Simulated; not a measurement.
```yaml
atoms:
  - { symbol: In, position_ang: [-0.0883, -0.0687, 0.0779] }
  - { symbol: S, position_ang: [-2.1327, -1.4428, 0.0750] }
  - { symbol: N, position_ang: [-0.3572, 0.3126, -1.8829] }
  - { symbol: H, position_ang: [-1.3160, 0.0217, -2.0277] }
  - { symbol: C, position_ang: [1.2994, 0.4234, 1.6552] }
  - { symbol: H, position_ang: [-1.9429, -1.8250, -1.1933] }
  - { symbol: H, position_ang: [-0.0667, 1.0439, -2.5005] }
  - { symbol: H, position_ang: [0.8739, 1.2066, 2.2839] }
  - { symbol: H, position_ang: [2.2406, 0.7812, 1.2390] }
  - { symbol: H, position_ang: [1.4897, -0.4529, 2.2734] }
```

Core potentials replace the inner electrons of In; not at a stationary point (largest force 1.0 eV/Å).

These are results of an electronic-structure code, UHF/def2-SVP, not measurements.

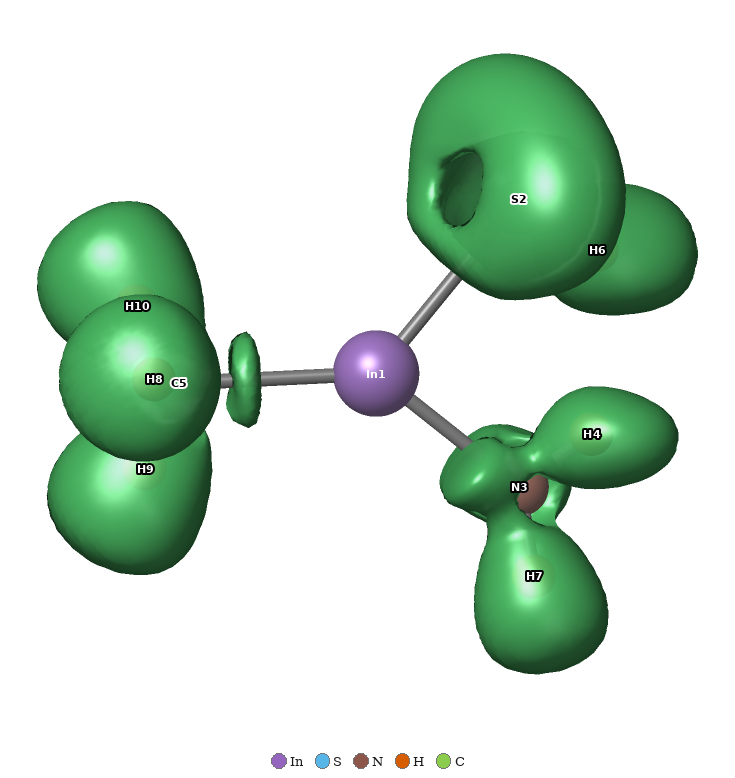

CH₆InNS. Isosurface of the electron localisation function at 0.8 (green), seen across its widest extent. Only the valence region is drawn (cores and ρ < 0.01 e/Å³ removed).

Q: What do the ELF domains correspond to?

A: The ELF exceeds this value in four regions around hydrogen nuclei, one lobe of the valence shell of C pointing towards In (polar bonds), one region wrapped around S (its valence shell) and one joined region spread over several atoms (H, N), in which their bonds and any lone pairs are merged.

Values along some short contacts:
In–N (2.02 Å): the ELF peaks at about 0.85 in the valence shell of N, 0.7 Å from its nucleus, and drops to about 0.10 between the two atoms. C–In (2.16 Å): the ELF peaks at about 0.90 in the valence shell of C, 0.7 Å from its nucleus, and drops to about 0.15 between the two atoms.

Cost: the run behind this (10 atoms in its input) took 35 s of wall time on 2 threads of Intel Xeon Platinum 8488C (Sapphire Rapids), with a peak memory of 0.3 GiB. Command: `dft run input.yaml --threads 2 --pin off --max-ram 3072MiB --backend cpu --events-out ev --progress --plain --runs-dir out`. The host was shared, so the time is rough. The program was a development build.
